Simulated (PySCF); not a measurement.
Geometry relaxation of C2H8BFSi

The run: geometry relaxation of C2H8BFSi. Method and program: PBE0-D3(BJ)/def2-SVP geometry optimisation, gas phase (PySCF 2.14.0).

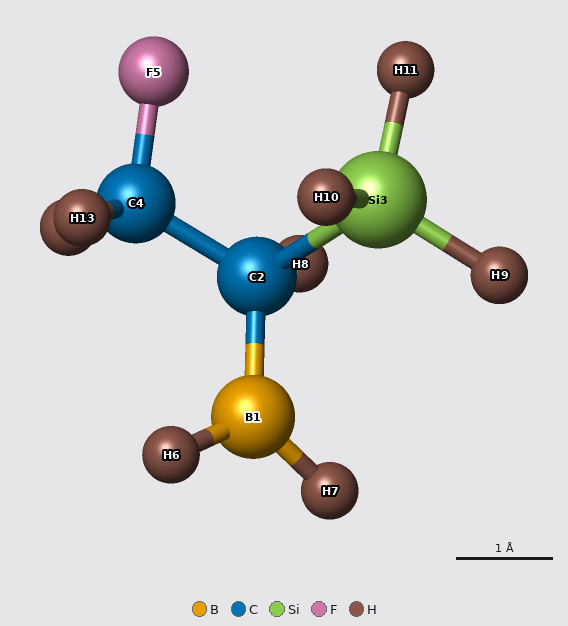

*The structure as given in the input (ball-and-stick view, seen at a tilt; atoms are numbered from 1 in the order of the input).*

### The input
```
{"job": {"xc": "PBE0", "basis": "def2-SVP", "d3": "d3bj", "grid": 1, "shake": 0.01, "kind": "geom"}, "charge": 0, "multiplicity": 1}
B      0.176370     1.625540    -0.236230
C     -0.264690     0.297390     0.378480
Si     1.306830    -0.808590     0.248620
C     -1.372580    -0.419820    -0.298840
F     -1.502100    -1.740630     0.125550
H     -0.073670     1.884780    -1.368680
H      0.748230     2.431140     0.404840
H     -0.452530     0.366420     1.446350
H      2.466010    -0.087490     0.852700
H      1.583910    -1.114130    -1.141080
H      1.061060    -2.031950     1.023290
H     -2.367080     0.038610    -0.055330
H     -1.303960    -0.458170    -1.390000
```

The first line tells a small driver script what to run in PySCF; the rest is the geometry in Å.

Run as:
```bash
OMP_NUM_THREADS=1 python <driver script> task.json out
```

### Output
```
step   0  E = -494.58144809  max force = 0.038654
step   1  E = -494.58571442  max force = 0.009547
step   2  E = -494.58592685  max force = 0.001494
step   3  E = -494.58596921  max force = 0.000587
step   4  E = -494.58602559  max force = 0.001206
step   5  E = -494.58609443  max force = 0.002039
step   6  E = -494.58618753  max force = 0.002124
step   7  E = -494.58626250  max force = 0.001432
step   8  E = -494.58631679  max force = 0.000538
step   9  E = -494.58632801  max force = 0.000678
step  10  E = -494.58634711  max force = 0.000633
step  11  E = -494.58635966  max force = 0.000628
step  12  E = -494.58636701  max force = 0.000396
optimisation converged
```

### Trajectory as extended XYZ (Å, eV, eV/Å), 13 frames, from step=0 to step=12
```
13
Properties=species:S:1:pos:R:3:forces:R:3 step=0 energy=-13458.24670
B     0.1764    1.6255   -0.2362   -0.3875  -0.2057   0.0566
C    -0.2647    0.2974    0.3785    0.4776  -0.1885  -0.3976
Si    1.3068   -0.8086    0.2486   -0.0032   0.5718   0.8567
C    -1.3726   -0.4198   -0.2988   -1.9877  -0.5068   0.1507
F    -1.5021   -1.7406    0.1255    0.3368   0.0966   0.0099
H    -0.0737    1.8848   -1.3687   -0.0155   0.0345  -0.6029
H     0.7482    2.4311    0.4048    0.4736   0.4566   0.4438
H    -0.4525    0.3664    1.4464    0.0827   0.0459   0.6350
H     2.4660   -0.0875    0.8527    0.0513   0.0050  -0.0477
H     1.5839   -1.1141   -1.1411    0.1347  -0.1905  -0.8051
H     1.0611   -2.0320    1.0233   -0.0101  -0.3368   0.1637
H    -2.3671    0.0386   -0.0553    0.5406   0.0143  -0.1607
H    -1.3040   -0.4582   -1.3900    0.3067   0.2036  -0.3023
13
Properties=species:S:1:pos:R:3:forces:R:3 step=1 energy=-13458.36279
B     0.0988    1.6262   -0.2074    0.0756   0.0389   0.0150
C    -0.3090    0.2675    0.3840   -0.1905   0.0477   0.1397
Si    1.3379   -0.7311    0.2807   -0.0781  -0.0794  -0.1817
C    -1.4228   -0.4886   -0.3172    0.4909   0.0080  -0.1138
F    -1.3375   -1.8398   -0.0526   -0.1322  -0.1163  -0.0056
H    -0.1051    1.8724   -1.3747   -0.0134   0.0120  -0.0424
H     0.6979    2.4367    0.4600   -0.0158   0.0008   0.0165
H    -0.4691    0.3171    1.4789    0.0370  -0.0029  -0.0575
H     2.4788    0.0809    0.7930   -0.0117   0.0465   0.0342
H     1.6066   -1.0884   -1.1466    0.0046  -0.0071   0.0581
H     1.2058   -1.9679    1.0988    0.0321   0.0254   0.0271
H    -2.4112   -0.1381    0.0113   -0.1137   0.0262   0.0323
H    -1.3363   -0.3513   -1.4111   -0.0849   0.0004   0.0780
13
Properties=species:S:1:pos:R:3:forces:R:3 step=2 energy=-13458.36858
B     0.1009    1.6254   -0.2041    0.0204   0.0073  -0.0043
C    -0.3094    0.2636    0.3844   -0.0768  -0.0504   0.0156
Si    1.3379   -0.7301    0.2749    0.0039  -0.0037  -0.0626
C    -1.4154   -0.4955   -0.3210    0.0052   0.0485   0.0244
F    -1.3615   -1.8517   -0.0615    0.0490   0.0209   0.0008
H    -0.1008    1.8795   -1.3721    0.0017  -0.0122  -0.0015
H     0.6931    2.4343    0.4713   -0.0146  -0.0062   0.0117
H    -0.4657    0.3121    1.4781    0.0112  -0.0143  -0.0127
H     2.4648    0.1049    0.7859    0.0028   0.0077   0.0082
H     1.6131   -1.0974   -1.1456   -0.0053  -0.0086   0.0136
H     1.2250   -1.9577    1.1086    0.0107   0.0082   0.0198
H    -2.4045   -0.1380    0.0110   -0.0115   0.0114  -0.0175
H    -1.3426   -0.3537   -1.4127    0.0032  -0.0085   0.0045
13
Properties=species:S:1:pos:R:3:forces:R:3 step=3 energy=-13458.36973
B     0.0983    1.6248   -0.2006    0.0113   0.0035   0.0002
C    -0.3125    0.2622    0.3857   -0.0302   0.0012   0.0019
Si    1.3369   -0.7279    0.2717    0.0153   0.0062  -0.0161
C    -1.4138   -0.4964   -0.3223   -0.0293   0.0284   0.0153
F    -1.3506   -1.8525   -0.0653    0.0143  -0.0028   0.0017
H    -0.0992    1.8772   -1.3699    0.0072  -0.0074   0.0035
H     0.6845    2.4342    0.4792   -0.0106  -0.0007   0.0052
H    -0.4672    0.3081    1.4790    0.0009  -0.0183   0.0038
H     2.4608    0.1155    0.7774    0.0027   0.0001  -0.0049
H     1.6097   -1.1034   -1.1462   -0.0060  -0.0060  -0.0006
H     1.2335   -1.9495    1.1157    0.0075   0.0076   0.0140
H    -2.4064   -0.1431    0.0063    0.0120  -0.0115  -0.0112
H    -1.3393   -0.3534   -1.4133    0.0049  -0.0004  -0.0129
13
Properties=species:S:1:pos:R:3:forces:R:3 step=4 energy=-13458.37126
B     0.0908    1.6242   -0.1904    0.0004  -0.0124   0.0140
C    -0.3205    0.2586    0.3886    0.0293   0.0620  -0.0081
Si    1.3377   -0.7189    0.2667    0.0154   0.0149   0.0374
C    -1.4110   -0.5021   -0.3277   -0.0422  -0.0203  -0.0234
F    -1.3307   -1.8591   -0.0782   -0.0183  -0.0213   0.0010
H    -0.0900    1.8733   -1.3630    0.0104   0.0017   0.0041
H     0.6595    2.4358    0.5010   -0.0045   0.0090  -0.0031
H    -0.4738    0.2962    1.4817   -0.0187  -0.0230   0.0144
H     2.4569    0.1439    0.7518    0.0044  -0.0037  -0.0233
H     1.5998   -1.1154   -1.1464   -0.0056  -0.0013  -0.0130
H     1.2594   -1.9248    1.1362   -0.0007   0.0052   0.0032
H    -2.4105   -0.1623   -0.0054    0.0214  -0.0178   0.0112
H    -1.3328   -0.3535   -1.4176    0.0087   0.0070  -0.0145
13
Properties=species:S:1:pos:R:3:forces:R:3 step=5 energy=-13458.37314
B     0.0767    1.6239   -0.1713   -0.0087  -0.0297   0.0288
C    -0.3336    0.2521    0.3932    0.0810   0.1049  -0.0021
Si    1.3404   -0.7009    0.2613    0.0115   0.0185   0.0759
C    -1.4049   -0.5158   -0.3390   -0.0437  -0.0660  -0.0582
F    -1.2991   -1.8743   -0.1028   -0.0434  -0.0193  -0.0032
H    -0.0707    1.8688   -1.3493    0.0101   0.0107   0.0025
H     0.6127    2.4407    0.5393    0.0020   0.0165  -0.0104
H    -0.4905    0.2736    1.4858   -0.0382  -0.0231   0.0148
H     2.4538    0.1927    0.7040    0.0064  -0.0041  -0.0382
H     1.5812   -1.1321   -1.1444   -0.0029   0.0030  -0.0195
H     1.3029   -1.8794    1.1709   -0.0080   0.0018  -0.0084
H    -2.4139   -0.1986   -0.0237    0.0256  -0.0213   0.0269
H    -1.3202   -0.3550   -1.4269    0.0082   0.0080  -0.0089
13
Properties=species:S:1:pos:R:3:forces:R:3 step=6 energy=-13458.37567
B     0.0514    1.6226   -0.1342   -0.0088  -0.0398   0.0379
C    -0.3562    0.2397    0.4016    0.1092   0.1064   0.0155
Si    1.3459   -0.6666    0.2553    0.0045   0.0222   0.0895
C    -1.3922   -0.5429   -0.3621   -0.0277  -0.1012  -0.0789
F    -1.2467   -1.9026   -0.1488   -0.0606  -0.0100  -0.0027
H    -0.0319    1.8636   -1.3193    0.0047   0.0193   0.0000
H     0.5257    2.4491    0.6079    0.0122   0.0202  -0.0155
H    -0.5269    0.2305    1.4917   -0.0546  -0.0155   0.0072
H     2.4483    0.2782    0.6139    0.0055  -0.0004  -0.0447
H     1.5497   -1.1583   -1.1353    0.0027   0.0073  -0.0197
H     1.3789   -1.7933    1.2290   -0.0138  -0.0046  -0.0192
H    -2.4153   -0.2649   -0.0568    0.0206  -0.0122   0.0325
H    -1.2958   -0.3595   -1.4457    0.0061   0.0083  -0.0020
13
Properties=species:S:1:pos:R:3:forces:R:3 step=7 energy=-13458.37771
B     0.0403    1.6201   -0.1108   -0.0058  -0.0257   0.0279
C    -0.3681    0.2313    0.4064    0.0694   0.0469   0.0183
Si    1.3496   -0.6464    0.2547    0.0006   0.0186   0.0570
C    -1.3853   -0.5591   -0.3775   -0.0080  -0.0737  -0.0493
F    -1.2289   -1.9190   -0.1726   -0.0357   0.0075  -0.0028
H    -0.0058    1.8634   -1.2976    0.0000   0.0155  -0.0012
H     0.4818    2.4508    0.6469    0.0129   0.0119  -0.0108
H    -0.5545    0.2041    1.4935   -0.0387  -0.0062  -0.0007
H     2.4450    0.3249    0.5613    0.0010   0.0021  -0.0309
H     1.5344   -1.1674   -1.1280    0.0028   0.0053  -0.0107
H     1.4198   -1.7460    1.2567   -0.0097  -0.0066  -0.0151
H    -2.4135   -0.2964   -0.0772    0.0071   0.0036   0.0163
H    -1.2801   -0.3646   -1.4584    0.0041   0.0007   0.0019
13
Properties=species:S:1:pos:R:3:forces:R:3 step=8 energy=-13458.37919
B     0.0342    1.6159   -0.0868   -0.0004   0.0032   0.0078
C    -0.3781    0.2222    0.4112   -0.0015  -0.0276   0.0053
Si    1.3525   -0.6290    0.2565   -0.0017   0.0047   0.0005
C    -1.3796   -0.5728   -0.3936    0.0078  -0.0075   0.0036
F    -1.2251   -1.9326   -0.1909    0.0041   0.0179  -0.0003
H     0.0193    1.8667   -1.2732   -0.0045   0.0026   0.0002
H     0.4535    2.4471    0.6832    0.0055  -0.0022   0.0003
H    -0.5852    0.1793    1.4939   -0.0041   0.0024  -0.0048
H     2.4403    0.3646    0.5150   -0.0019   0.0030  -0.0037
H     1.5217   -1.1698   -1.1211    0.0000  -0.0012   0.0024
H     1.4535   -1.7096    1.2758    0.0009  -0.0030  -0.0026
H    -2.4108   -0.3142   -0.1009   -0.0064   0.0131  -0.0102
H    -1.2614   -0.3721   -1.4719    0.0021  -0.0053   0.0016
13
Properties=species:S:1:pos:R:3:forces:R:3 step=9 energy=-13458.37949
B     0.0306    1.6134   -0.0724    0.0031   0.0089   0.0002
C    -0.3840    0.2167    0.4140   -0.0136  -0.0349  -0.0013
Si    1.3531   -0.6211    0.2566   -0.0019   0.0014  -0.0122
C    -1.3762   -0.5782   -0.4029    0.0060   0.0113   0.0140
F    -1.2214   -1.9378   -0.2019    0.0062   0.0105   0.0028
H     0.0299    1.8691   -1.2579   -0.0052   0.0009   0.0013
H     0.4395    2.4428    0.7051    0.0029  -0.0052   0.0035
H    -0.5998    0.1651    1.4945    0.0038   0.0012  -0.0028
H     2.4350    0.3852    0.4909   -0.0016   0.0030   0.0042
H     1.5146   -1.1740   -1.1171   -0.0001  -0.0027   0.0043
H     1.4723   -1.6899    1.2861    0.0033  -0.0004   0.0010
H    -2.4103   -0.3214   -0.1185   -0.0055   0.0097  -0.0138
H    -1.2485   -0.3744   -1.4795    0.0025  -0.0035  -0.0012
13
Properties=species:S:1:pos:R:3:forces:R:3 step=10 energy=-13458.38001
B     0.0239    1.6070   -0.0397    0.0067   0.0168  -0.0058
C    -0.3967    0.2031    0.4193   -0.0206  -0.0292  -0.0176
Si    1.3540   -0.6056    0.2558   -0.0023  -0.0026  -0.0210
C    -1.3696   -0.5871   -0.4245   -0.0045   0.0326   0.0203
F    -1.2181   -1.9467   -0.2262    0.0056  -0.0051   0.0045
H     0.0502    1.8779   -1.2218   -0.0053  -0.0047   0.0032
H     0.4131    2.4281    0.7564    0.0002  -0.0067   0.0073
H    -0.6291    0.1320    1.4947    0.0128  -0.0040   0.0027
H     2.4200    0.4282    0.4416   -0.0015   0.0018   0.0127
H     1.5024   -1.1859   -1.1077   -0.0003  -0.0040   0.0047
H     1.5133   -1.6467    1.3079    0.0055   0.0044   0.0057
H    -2.4099   -0.3312   -0.1619   -0.0003   0.0029  -0.0123
H    -1.2186   -0.3774   -1.4968    0.0041  -0.0020  -0.0043
13
Properties=species:S:1:pos:R:3:forces:R:3 step=11 energy=-13458.38035
B     0.0152    1.5972    0.0049    0.0110   0.0097  -0.0142
C    -0.4132    0.1834    0.4241   -0.0132  -0.0101  -0.0193
Si    1.3554   -0.5855    0.2538   -0.0039  -0.0066  -0.0141
C    -1.3619   -0.5964   -0.4543   -0.0141   0.0323   0.0144
F    -1.2170   -1.9572   -0.2617    0.0012  -0.0122   0.0022
H     0.0737    1.8886   -1.1712   -0.0059   0.0009   0.0034
H     0.3799    2.4041    0.8267   -0.0010  -0.0069   0.0063
H    -0.6636    0.0842    1.4927    0.0139  -0.0110   0.0071
H     2.3953    0.4847    0.3791   -0.0024   0.0021   0.0151
H     1.4922   -1.2049   -1.0930    0.0010  -0.0037   0.0024
H     1.5680   -1.5840    1.3373    0.0056   0.0083   0.0067
H    -2.4092   -0.3405   -0.2208    0.0038  -0.0028  -0.0048
H    -1.1801   -0.3780   -1.5202    0.0041  -0.0001  -0.0052
13
Properties=species:S:1:pos:R:3:forces:R:3 step=12 energy=-13458.38055
B     0.0122    1.5888    0.0332    0.0046   0.0092  -0.0047
C    -0.4226    0.1688    0.4244   -0.0011   0.0074  -0.0204
Si    1.3567   -0.5750    0.2526   -0.0045  -0.0077  -0.0023
C    -1.3594   -0.5994   -0.4752   -0.0126   0.0174   0.0019
F    -1.2248   -1.9617   -0.2872   -0.0004  -0.0112  -0.0007
H     0.0832    1.9019   -1.1368   -0.0051  -0.0044   0.0030
H     0.3674    2.3803    0.8738    0.0003  -0.0021   0.0043
H    -0.6812    0.0499    1.4888    0.0083  -0.0102   0.0054
H     2.3756    0.5192    0.3464    0.0000   0.0003   0.0088
H     1.4936   -1.2186   -1.0823    0.0012  -0.0024   0.0002
H     1.6013   -1.5439    1.3560    0.0026   0.0070   0.0049
H    -2.4096   -0.3386   -0.2601    0.0046  -0.0054   0.0027
H    -1.1575   -0.3761   -1.5365    0.0023   0.0021  -0.0032
```

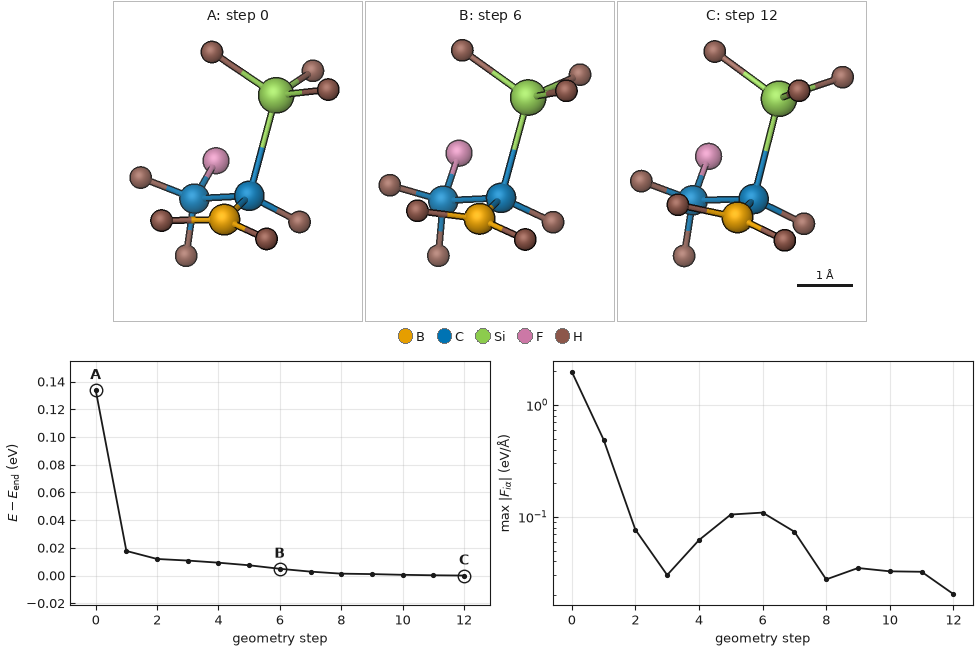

*Frames of the relaxation (ball-and-stick view, seen at a tilt) above the curves, on which the letters mark them (steps are counted from 0).*

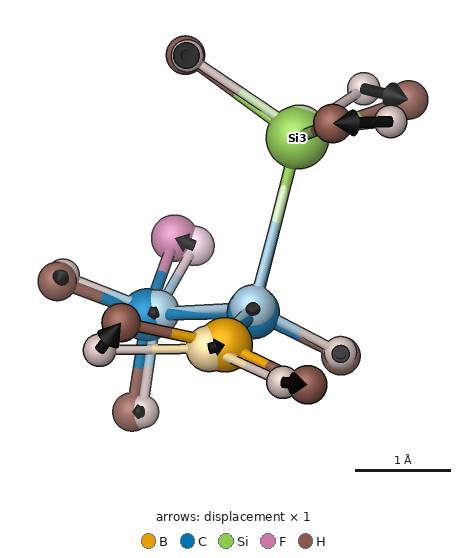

*Start (faint) and end (solid) with the displacements as black arrows, at true length (ball-and-stick view, seen at a tilt). The two geometries are laid on each other by the best rigid fit.*

The largest move after the best rigid fit is that of H9, 0.69 Å. By element the largest moves are H 0.69 Å, F 0.23 Å, B 0.18 Å, C 0.13 Å, Si 0.07 Å. Among the contacts that change: Si3–H10 1.450 → 1.488 Å, B1–H7 1.178 → 1.208 Å, C2–C4 1.483 → 1.509 Å, B1–H6 1.188 → 1.213 Å. Among the angles that change: B1–C2–Si3 103.7° → 94.2°, C2–C4–H13 115.2° → 110.9°, F5–C4–H12 103.8° → 107.4°. The energy falls by 0.134 eV in 12 geometry steps. The largest force component goes from 2 to 0.02 eV/Å. (Atoms are counted from 1 in the order of the input.)

### Key numbers

```csv
quantity,value
outcome,converged
total energy,−494.586367 hartree
dipole moment,0.68 D
point group,C1
hardware,"1 CPU thread, shared host"
wall time,60 s
peak memory,0.48 GiB
```

Hardware: one thread of Arm Neoverse V1. The machine was shared with other jobs.
